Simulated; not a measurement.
# Run report: SnSiH3F3, molecular dynamics (part 2 of 2)

The same run, continued: SnSiH3F3, SMILES F[Si](F)(F)[SnH3]; RKS BLYP-d3bj/def2-SVP. The geometry comes from this level: PBE0-D4/def2-TZVP.

Geometry of the input (Å):
```
F  0.5640  -1.6880  1.5625
Si 0.8535  -0.9217  0.2083
F  0.8555  -2.0097  -0.9411
F  2.3297  -0.3597  0.3080
Sn -0.8502  0.9294  -0.2276
H  -0.7914  2.0491  1.0518
H  -0.4661  1.7026  -1.6933
H  -2.4027  0.2408  -0.3245
```

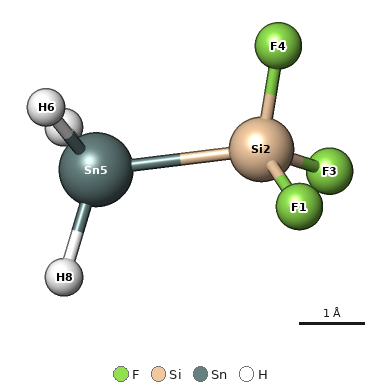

Figure 1. The geometry at step 29 of the log (ball-and-stick view, seen at a tilt; atoms are numbered from 1 in the order of the input).

**Trajectory as extended XYZ, continued**
```
8
Properties=species:S:1:pos:R:3:forces:R:3 step=6 time_fs=6.0 energy=-21901.31704 temperature=273.3
F     0.5758   -1.6896    1.5318   -0.8939  -2.1290   3.9083
Si    0.8337   -0.9331    0.2335    0.0058   1.7396  -3.5508
F     0.8976   -2.0361   -0.9387   -0.1826  -0.5101  -0.6139
F     2.3179   -0.3595    0.3005    1.2904   0.6980   0.1711
Sn   -0.8533    0.9372   -0.2270    0.1008   0.5501  -0.9699
H    -0.5830    2.0169    1.1508   -0.2471  -0.0901  -0.4801
H    -0.5147    1.6945   -1.9405   -0.2548  -0.5101   1.4719
H    -2.4463    0.2074   -0.2640    0.1813   0.2516   0.0634
8
Properties=species:S:1:pos:R:3:forces:R:3 step=8 time_fs=8.0 energy=-21901.38501 temperature=360.0
F     0.5764   -1.6980    1.5360   -0.8279  -1.9413   3.5981
Si    0.8264   -0.9323    0.2337    0.3289   1.3535  -3.5207
F     0.9110   -2.0476   -0.9412   -0.2313  -0.2455  -0.3470
F     2.3198   -0.3565    0.2986    0.9635   0.6071   0.1729
Sn   -0.8542    0.9401   -0.2275   -0.0267   0.4089  -0.7394
H    -0.5280    2.0051    1.1588   -0.3037  -0.1042  -0.5480
H    -0.5492    1.6563   -1.9247   -0.1805  -0.3819   1.2977
H    -2.4570    0.2091   -0.2404    0.2777   0.3034   0.0864
8
Properties=species:S:1:pos:R:3:forces:R:3 step=10 time_fs=10.0 energy=-21901.54375 temperature=561.4
F     0.5753   -1.7102    1.5474   -0.6581  -1.4213   2.7252
Si    0.8196   -0.9296    0.2291    0.5775   0.6772  -2.8638
F     0.9239   -2.0597   -0.9444   -0.2763  -0.0084  -0.1195
F     2.3236   -0.3522    0.2971    0.6011   0.4958   0.1642
Sn   -0.8551    0.9431   -0.2281   -0.1483   0.0845  -0.2137
H    -0.4844    1.9895    1.1462   -0.3126  -0.0265  -0.4662
H    -0.5905    1.6039   -1.8603   -0.0335  -0.0793   0.6637
H    -2.4574    0.2222   -0.2135    0.2501   0.2780   0.1102
8
Properties=species:S:1:pos:R:3:forces:R:3 step=12 time_fs=12.0 energy=-21901.61972 temperature=657.7
F     0.5729   -1.7254    1.5644   -0.4468  -0.7305   1.5694
Si    0.8135   -0.9260    0.2206    0.7849  -0.1296  -1.8540
F     0.9363   -2.0719   -0.9478   -0.3161   0.1934   0.0604
F     2.3287   -0.3470    0.2960    0.2325   0.3766   0.1445
Sn   -0.8560    0.9462   -0.2288   -0.2756  -0.4674   0.7746
H    -0.4527    1.9731    1.1161   -0.2629   0.1380  -0.2382
H    -0.6329    1.5489   -1.7720    0.1856   0.4385  -0.5958
H    -2.4485    0.2458   -0.1823    0.0984   0.1812   0.1390
8
Properties=species:S:1:pos:R:3:forces:R:3 step=15 time_fs=15.0 energy=-21901.50189 temperature=514.9
F     0.5677   -1.7505    1.5950   -0.1650   0.2782  -0.1132
Si    0.8065   -0.9212    0.2036    1.0944  -1.2343  -0.2892
F     0.9537   -2.0892   -0.9526   -0.3665   0.4250   0.2453
F     2.3370   -0.3377    0.2947   -0.2888   0.2005   0.0992
Sn   -0.8577    0.9505   -0.2294   -0.3243  -1.1368   1.8550
H    -0.4225    1.9612    1.0578   -0.1006   0.4640   0.2228
H    -0.6810    1.5043   -1.6997    0.3888   1.0156  -2.1903
H    -2.4311    0.2925   -0.1252   -0.2379  -0.0122   0.1704
8
Properties=species:S:1:pos:R:3:forces:R:3 step=17 time_fs=17.0 energy=-21901.55126 temperature=575.0
F     0.5637   -1.7668    1.6157   -0.0313   0.8038  -0.9932
Si    0.8036   -0.9199    0.1914    1.3023  -1.7601   0.5544
F     0.9644   -2.0998   -0.9553   -0.3928   0.5277   0.3169
F     2.3419   -0.3310    0.2942   -0.5890   0.0919   0.0644
Sn   -0.8589    0.9529   -0.2290   -0.1815  -0.8122   0.8641
H    -0.4081    1.9735    1.0268   -0.0082   0.5818   0.3707
H    -0.6957    1.5193   -1.7456    0.2608   0.6472  -1.3275
H    -2.4289    0.3242   -0.0791   -0.3604  -0.0801   0.1503
8
Properties=species:S:1:pos:R:3:forces:R:3 step=19 time_fs=19.0 energy=-21901.57461 temperature=604.8
F     0.5597   -1.7815    1.6344    0.0649   1.1853  -1.6462
Si    0.8026   -0.9210    0.1799    1.4703  -2.0816   1.2085
F     0.9743   -2.1093   -0.9573   -0.4102   0.5836   0.3473
F     2.3457   -0.3241    0.2938   -0.8312  -0.0054   0.0295
Sn   -0.8601    0.9551   -0.2284   -0.0812  -0.1648  -0.4108
H    -0.3943    2.0075    1.0093    0.0006   0.4869   0.2565
H    -0.7006    1.5586   -1.8411    0.0796   0.0582   0.1244
H    -2.4399    0.3532   -0.0273   -0.2929  -0.0621   0.0908
8
Properties=species:S:1:pos:R:3:forces:R:3 step=21 time_fs=21.0 energy=-21901.47230 temperature=476.9
F     0.5558   -1.7939    1.6498    0.1374   1.4338  -2.0981
Si    0.8035   -0.9250    0.1701    1.5532  -2.2044   1.7060
F     0.9834   -2.1177   -0.9586   -0.4145   0.5871   0.3356
F     2.3477   -0.3171    0.2934   -0.9998  -0.0890  -0.0017
Sn   -0.8614    0.9572   -0.2279   -0.1023   0.3890  -0.9784
H    -0.3806    2.0598    1.0012   -0.0639   0.2124  -0.0255
H    -0.7023    1.6007   -1.9333   -0.0382  -0.3376   1.0557
H    -2.4618    0.3799    0.0279   -0.0719   0.0087   0.0064
8
Properties=species:S:1:pos:R:3:forces:R:3 step=23 time_fs=23.0 energy=-21901.35323 temperature=326.6
F     0.5522   -1.8033    1.6609    0.1977   1.5695  -2.3826
Si    0.8066   -0.9320    0.1626    1.5202  -2.1467   2.0732
F     0.9916   -2.1248   -0.9592   -0.4023   0.5351   0.2841
F     2.3478   -0.3104    0.2931   -1.0835  -0.1573  -0.0246
Sn   -0.8628    0.9594   -0.2277   -0.1787   0.7418  -0.9918
H    -0.3694    2.1202    0.9922   -0.1388  -0.0981  -0.2943
H    -0.7053    1.6304   -1.9867   -0.0956  -0.5209   1.4196
H    -2.4865    0.4069    0.0834    0.1810   0.0765  -0.0837
8
Properties=species:S:1:pos:R:3:forces:R:3 step=25 time_fs=25.0 energy=-21901.32329 temperature=289.4
F     0.5489   -1.8096    1.6673    0.2518   1.6103  -2.5265
Si    0.8117   -0.9419    0.1580    1.3589  -1.9311   2.3213
F     0.9991   -2.1309   -0.9593   -0.3723   0.4313   0.1997
F     2.3457   -0.3039    0.2926   -1.0785  -0.2084  -0.0351
Sn   -0.8642    0.9619   -0.2278   -0.2267   0.8801  -0.7648
H    -0.3633    2.1772    0.9721   -0.1754  -0.3271  -0.4378
H    -0.7118    1.6406   -1.9865   -0.1154  -0.5598   1.4022
H    -2.5044    0.4368    0.1359    0.3576   0.1048  -0.1591
8
Properties=species:S:1:pos:R:3:forces:R:3 step=27 time_fs=27.0 energy=-21901.40706 temperature=396.8
F     0.5462   -1.8126    1.6685    0.3011   1.5671  -2.5427
Si    0.8187   -0.9545    0.1565    1.0753  -1.5840   2.4472
F     1.0058   -2.1362   -0.9590   -0.3270   0.2876   0.0937
F     2.3413   -0.2979    0.2922   -0.9870  -0.2409  -0.0310
Sn   -0.8656    0.9647   -0.2281   -0.2061   0.7692  -0.3580
H    -0.3639    2.2220    0.9357   -0.1553  -0.4216  -0.4258
H    -0.7227    1.6296   -1.9335   -0.1036  -0.4601   1.0182
H    -2.5089    0.4707    0.1824    0.4027   0.0827  -0.2016
8
Properties=species:S:1:pos:R:3:forces:R:3 step=29 time_fs=29.0 energy=-21901.52092 temperature=541.8
F     0.5441   -1.8125    1.6646    0.3420   1.4422  -2.4285
Si    0.8272   -0.9693    0.1584    0.6964  -1.1377   2.4319
F     1.0118   -2.1408   -0.9585   -0.2714   0.1240  -0.0177
F     2.3350   -0.2924    0.2916   -0.8183  -0.2528  -0.0122
Sn   -0.8672    0.9677   -0.2286   -0.1231   0.3275   0.3836
H    -0.3702    2.2511    0.8832   -0.0739  -0.3589  -0.2607
H    -0.7376    1.6015   -1.8426   -0.0510  -0.1579   0.0996
H    -2.4984    0.5077    0.2213    0.2994   0.0136  -0.1961
8
Properties=species:S:1:pos:R:3:forces:R:3 step=31 time_fs=31.0 energy=-21901.52364 temperature=548.0
F     0.5426   -1.8095    1.6558    0.3647   1.2316  -2.1652
Si    0.8367   -0.9857    0.1636    0.2706  -0.6286   2.2361
F     1.0173   -2.1453   -0.9580   -0.2132  -0.0328  -0.1136
F     2.3270   -0.2873    0.2911   -0.5894  -0.2435   0.0195
Sn   -0.8687    0.9708   -0.2289    0.0055  -0.4371   1.4738
H    -0.3793    2.2669    0.8209    0.0621  -0.1415   0.0240
H    -0.7543    1.5678   -1.7491    0.0342   0.3389  -1.3365
H    -2.4767    0.5452    0.2530    0.0655  -0.0870  -0.1383
8
Properties=species:S:1:pos:R:3:forces:R:3 step=33 time_fs=33.0 energy=-21901.46905 temperature=485.1
F     0.5419   -1.8039    1.6425    0.3526   0.9271  -1.7220
Si    0.8466   -1.0030    0.1718   -0.1374  -0.0893   1.8019
F     1.0224   -2.1497   -0.9577   -0.1604  -0.1557  -0.1718
F     2.3178   -0.2827    0.2905   -0.3245  -0.2142   0.0617
Sn   -0.8703    0.9738   -0.2288    0.2067  -1.0841   2.0598
H    -0.3859    2.2775    0.7595    0.2158   0.1555   0.3229
H    -0.7698    1.5466   -1.7057    0.0723   0.6462  -2.2979
H    -2.4526    0.5794    0.2795   -0.2249  -0.1856  -0.0547
8
Properties=species:S:1:pos:R:3:forces:R:3 step=35 time_fs=35.0 energy=-21901.55835 temperature=598.4
F     0.5419   -1.7965    1.6258    0.2868   0.5191  -1.0648
Si    0.8563   -1.0204    0.1826   -0.4672   0.4629   1.0793
F     1.0272   -2.1546   -0.9578   -0.1184  -0.2258  -0.1768
F     2.3079   -0.2786    0.2901   -0.0502  -0.1687   0.1100
Sn   -0.8718    0.9764   -0.2280    0.4691  -1.0473   1.1958
H    -0.3845    2.2939    0.7099    0.3122   0.3529   0.4724
H    -0.7829    1.5485   -1.7458    0.0000   0.3441  -1.6145
H    -2.4369    0.6067    0.3039   -0.4324  -0.2372  -0.0016
8
Properties=species:S:1:pos:R:3:forces:R:3 step=38 time_fs=38.0 energy=-21901.61951 temperature=679.6
F     0.5429   -1.7836    1.5972    0.0609  -0.2948   0.3495
Si    0.8696   -1.0452    0.2010   -0.7438   1.3190  -0.5305
F     1.0339   -2.1627   -0.9585   -0.0782  -0.2258  -0.0868
F     2.2931   -0.2729    0.2900    0.3329  -0.0829   0.1794
Sn   -0.8738    0.9798   -0.2263    0.6506  -0.3319  -0.5775
H    -0.3605    2.3423    0.6677    0.2327   0.1694   0.2893
H    -0.8038    1.5689   -1.9021   -0.1164  -0.3724   0.4291
H    -2.4436    0.6312    0.3400   -0.3387  -0.1807  -0.0525
8
Properties=species:S:1:pos:R:3:forces:R:3 step=40 time_fs=40.0 energy=-21901.47782 temperature=502.4
F     0.5438   -1.7756    1.5785   -0.1654  -0.9268   1.4940
Si    0.8773   -1.0596    0.2128   -0.7891   1.8977  -1.8225
F     1.0382   -2.1686   -0.9593   -0.0615  -0.1770   0.0127
F     2.2838   -0.2694    0.2903    0.5535  -0.0235   0.2155
Sn   -0.8749    0.9820   -0.2253    0.5781   0.0306  -0.9683
H    -0.3327    2.3841    0.6545    0.0811  -0.1476   0.0544
H    -0.8226    1.5689   -1.9979   -0.1291  -0.5641   1.1562
H    -2.4650    0.6386    0.3620   -0.0676  -0.0891  -0.1420
8
Properties=species:S:1:pos:R:3:forces:R:3 step=42 time_fs=42.0 energy=-21901.31226 temperature=293.3
F     0.5444   -1.7694    1.5628   -0.4047  -1.5226   2.5924
Si    0.8839   -1.0715    0.2220   -0.7821   2.4166  -3.0471
F     1.0424   -2.1750   -0.9600   -0.0461  -0.1169   0.1127
F     2.2757   -0.2659    0.2911    0.7445   0.0317   0.2409
Sn   -0.8758    0.9841   -0.2246    0.4578   0.1930  -0.9684
H    -0.3018    2.4205    0.6436   -0.0616  -0.4157  -0.1242
H    -0.8465    1.5475   -2.0507   -0.1114  -0.5824   1.4122
H    -2.4891    0.6425    0.3786    0.2037  -0.0038  -0.2185
8
Properties=species:S:1:pos:R:3:forces:R:3 step=44 time_fs=44.0 energy=-21901.23617 temperature=197.4
F     0.5441   -1.7663    1.5524   -0.5788  -1.9356   3.3580
Si    0.8894   -1.0801    0.2272   -0.8164   2.7654  -3.8929
F     1.0465   -2.1816   -0.9605   -0.0275  -0.0674   0.1866
F     2.2691   -0.2624    0.2923    0.9080   0.0802   0.2550
Sn   -0.8765    0.9863   -0.2242    0.3712   0.1548  -0.8079
H    -0.2730    2.4413    0.6281   -0.1513  -0.5465  -0.2036
H    -0.8746    1.5041   -2.0501   -0.0805  -0.5009   1.3524
H    -2.5057    0.6463    0.3870    0.3754   0.0501  -0.2475
8
Properties=species:S:1:pos:R:3:forces:R:3 step=46 time_fs=46.0 energy=-21901.29233 temperature=269.4
F     0.5427   -1.7670    1.5486   -0.6097  -2.0363   3.5328
Si    0.8938   -1.0850    0.2270   -0.9723   2.8342  -4.0841
F     1.0505   -2.1884   -0.9606   -0.0035  -0.0418   0.2166
F     2.2643   -0.2586    0.2941    1.0420   0.1187   0.2579
Sn   -0.8771    0.9885   -0.2241    0.3541  -0.0941  -0.4590
H    -0.2498    2.4416    0.6050   -0.1698  -0.5168  -0.1826
H    -0.9058    1.4415   -1.9986   -0.0475  -0.3269   0.9301
H    -2.5082    0.6518    0.3861    0.4068   0.0630  -0.2116
8
Properties=species:S:1:pos:R:3:forces:R:3 step=48 time_fs=48.0 energy=-21901.39943 temperature=406.0
F     0.5401   -1.7719    1.5519   -0.4731  -1.7946   3.0548
Si    0.8969   -1.0860    0.2213   -1.2512   2.5933  -3.5541
F     1.0546   -2.1953   -0.9603    0.0240  -0.0408   0.1999
F     2.2616   -0.2546    0.2964    1.1321   0.1395   0.2498
Sn   -0.8776    0.9907   -0.2241    0.4266  -0.5633   0.2672
H    -0.2328    2.4225    0.5751   -0.1067  -0.3210  -0.0684
H    -0.9391    1.3664   -1.9125   -0.0344  -0.0458  -0.0482
H    -2.4955    0.6597    0.3772    0.2828   0.0327  -0.1011
8
Properties=species:S:1:pos:R:3:forces:R:3 step=50 time_fs=50.0 energy=-21901.41539 temperature=430.6
F     0.5365   -1.7804    1.5614   -0.2194  -1.3000   2.1031
Si    0.8983   -1.0834    0.2108   -1.5609   2.1230  -2.4973
F     1.0587   -2.2023   -0.9596    0.0491  -0.0518   0.1501
F     2.2612   -0.2503    0.2993    1.1497   0.1310   0.2304
Sn   -0.8779    0.9927   -0.2240    0.6004  -1.1402   1.2944
H    -0.2196    2.3914    0.5426    0.0309   0.0111   0.1095
H    -0.9739    1.2894   -1.8292   -0.0722   0.2593  -1.4638
H    -2.4723    0.6688    0.3646    0.0224  -0.0324   0.0735
```

**Key numbers**

```json
{"quantity": "outcome", "value": "finished"}
{"quantity": "mean temperature over the second half", "value": "447 K"}
{"quantity": "trajectory", "value": "50 steps, 50 fs"}
{"quantity": "ensemble", "value": "nvt_nose_hoover"}
{"quantity": "temperature in the input", "value": "700 K"}
{"quantity": "time step", "value": "1 fs"}
{"quantity": "potential energy (last step)", "value": "−21901.4158 eV"}
{"quantity": "mean-field energy (last step)", "value": "−21901.0752 eV"}
{"quantity": "dispersion energy (last step)", "value": "−0.3405 eV"}
{"quantity": "SCF solution under orbital rotations (last step)", "value": "stable"}
{"quantity": "largest force (length of the vector) (last step)", "value": "3.630 eV/Å"}
{"quantity": "dipole moment (last step)", "value": "1.11 D"}
{"quantity": "hardware", "value": "4 threads of Arm Neoverse V2, 23 GiB of memory available, shared host"}
{"quantity": "wall time", "value": "48 s (CPU time 3 min)"}
{"quantity": "peak memory", "value": "0.42 GiB"}
```

So short a trajectory is not equilibrated. The mean temperature stays far from the 700 K of the thermostat over the second half: the run isn't equilibrated.
